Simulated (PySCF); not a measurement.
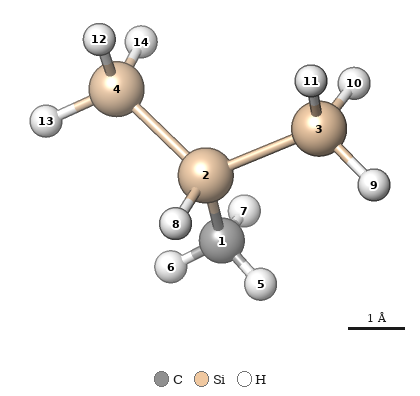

*The input geometry (ball-and-stick view, seen at a tilt; atoms are numbered from 1 in the order of the input).*

# NMR shielding calculation of CH₁₀Si₃

CH₁₀Si₃, SMILES C[SiH]([SiH3])[SiH3], computed with GIAO PBE0/pcSseg-1 NMR shielding, non-relativistic, gas phase (PySCF 2.14.0).

The geometry comes from this level: GFN2-xTB. Figures and captions count atoms from 1; the log counts them from 0 in places.

**Output**
```
coarse grid: 12160 points
cycle   1  E = -912.0837421741  dE = -2.042e-01  |g| = 3.138e-01  |ddm| = 3.139e+00
cycle   2  E = -912.0748781242  dE =  8.864e-03  |g| = 3.561e-01  |ddm| = 5.496e-01
cycle   3  E = -912.1091184629  dE = -3.424e-02  |g| = 2.681e-02  |ddm| = 3.320e-01
cycle   4  E = -912.1093311224  dE = -2.127e-04  |g| = 6.996e-03  |ddm| = 4.685e-02
cycle   5  E = -912.1093474336  dE = -1.631e-05  |g| = 2.061e-03  |ddm| = 1.442e-02
cycle   6  E = -912.1093487627  dE = -1.329e-06  |g| = 3.019e-04  |ddm| = 3.266e-03
final grid: 100712 points
cycle   7  E = -912.1300919987  dE = -1.311e-05  |g| = 4.724e-03  |ddm| = 1.438e-02
cycle   8  E = -912.1300890198  dE =  2.979e-06  |g| = 5.637e-03  |ddm| = 8.251e-03
cycle   9  E = -912.1300973549  dE = -8.335e-06  |g| = 3.066e-04  |ddm| = 4.975e-03
cycle  10  E = -912.1300973750  dE = -2.013e-08  |g| = 5.079e-05  |ddm| = 4.027e-04
cycle  11  E = -912.1300973758  dE = -7.690e-10  |g| = 1.226e-05  |ddm| = 9.193e-05
```

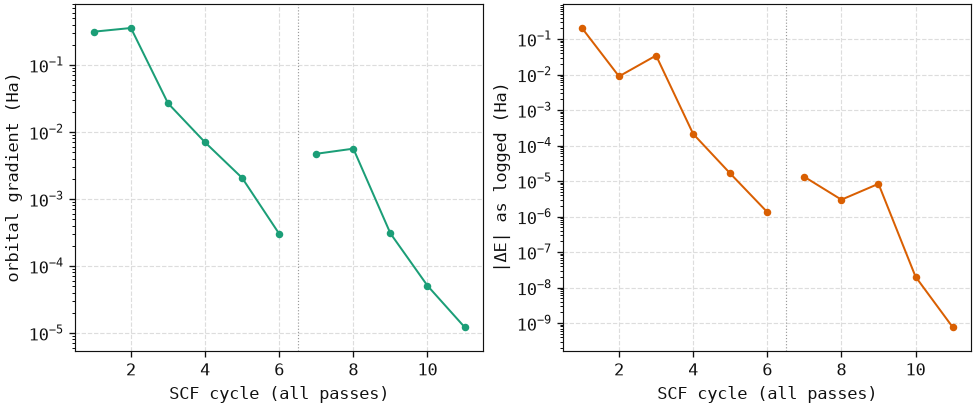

*Convergence of the self-consistent field: orbital gradient and size of the energy change against the SCF cycle. The dotted line marks the change from a coarse to the final integration grid.*

The first 6 cycles use a coarse grid, the final grid takes over at cycle 7, and the field converges after 11 cycles in all.

```
converged SCF energy = -912.1300973758

GIAO shielding tensors (ppm)
atom      isotropic    diamagn.    paramagn.     s11        s22        s33       span
  0 C      194.024     252.810     -58.786    189.793    194.755    197.523      7.730
  1 Si     437.326     881.373    -444.048    414.466    423.538    473.973     59.508
  2 Si     462.723     880.351    -417.628    445.181    458.887    484.102     38.921
  3 Si     462.690     880.377    -417.687    445.296    458.982    483.792     38.496
  4 H       31.318      30.499       0.819     26.017     28.766     39.171     13.153
  5 H       31.316      30.534       0.782     26.033     28.750     39.165     13.132
  6 H       31.634      31.426       0.208     27.239     29.190     38.472     11.233
  7 H       27.653      30.147      -2.494     24.711     25.219     33.027      8.316
  8 H       28.166      29.163      -0.997     24.686     25.852     33.961      9.275
  9 H       28.295      29.437      -1.142     24.998     26.315     33.571      8.573
 10 H       28.279      29.170      -0.891     24.628     26.078     34.131      9.503
 11 H       28.281      29.196      -0.915     24.628     26.085     34.130      9.503
 12 H       28.165      29.191      -1.026     24.684     25.851     33.961      9.277
 13 H       28.292      29.456      -1.164     25.003     26.306     33.567      8.564
```

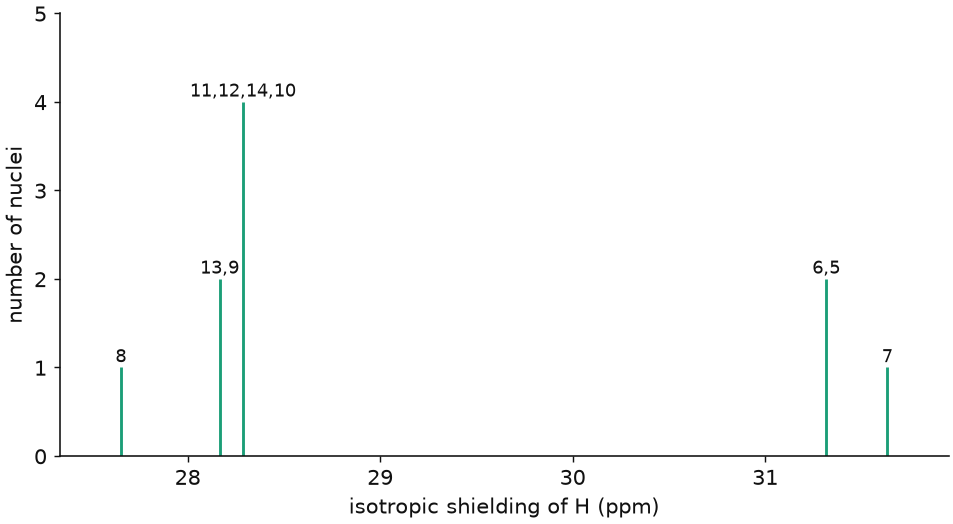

*Isotropic shieldings of the hydrogen nuclei in this fixed geometry, labelled by atom number; shielding grows to the right, so chemical shift grows to the left.*

The least shielded is H8 (27.7 ppm), the most shielded H7 (31.6 ppm).

This output came from the following input.

**The input**
```
{"job": {"kind": "nmr", "xc": "PBE0", "basis": "pcSseg-1"}, "charge": 0, "multiplicity": 1}
C      0.112239     1.768188    -0.822475
Si    -0.081161     0.269941     0.347524
Si    -1.981319    -0.916746    -0.268498
Si     1.916590    -0.915287     0.373131
H     -0.776904     2.392674    -0.818709
H      0.952163     2.394884    -0.535180
H      0.280956     1.446787    -1.847094
H     -0.301912     0.870776     1.683609
H     -3.218108    -0.129704    -0.281559
H     -1.858567    -1.482788    -1.615820
H     -2.223374    -2.046521     0.632723
H      1.851428    -2.046830     1.301649
H      3.088133    -0.125777     0.764905
H      2.239157    -1.480070    -0.941350
```

The first line tells a small driver script what to run in PySCF; the rest is the geometry in Å.

Command:
```bash
OMP_NUM_THREADS=1 python <driver script> task.json out
```

**Key numbers**

| quantity | value |
| --- | --- |
| outcome | converged |
| total energy | −912.130097 hartree |
| HOMO | −8.18 eV |
| LUMO | −0.42 eV |
| dipole moment | 0.79 D |
| isotropic shielding, C | 194.0 ppm |
| isotropic shielding, Si | 437.3 to 462.7 ppm |
| isotropic shielding, H | 27.7 to 31.6 ppm |
| hardware | 1 CPU thread, shared host |
| wall time | 14 s |
| peak memory | 0.69 GiB |

Hardware used: one thread of Intel Xeon Platinum 8488C. The machine was shared with other jobs.
